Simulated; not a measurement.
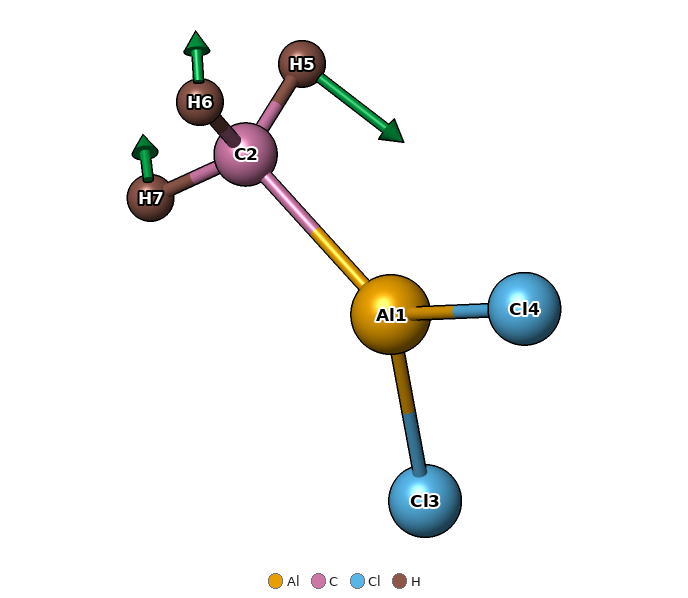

The arrows show one normal mode. Harmonic vibrations computed with RKS PBE0-D4/def2-TZVP at a stationary point of the same level.

Describe the motion.

Mostly Al–C–H bending.

Estimate its harmonic wavenumber.

663 cm⁻¹; it is mode 7 of 15 counted from the lowest.

Run time: the PBE0-D4/def2-TZVP vibrational analysis behind this (7 atoms in its input) needed 81 s of wall time on 8 threads of Intel Xeon at 2.5 GHz. The host was shared, and the program was a development build.
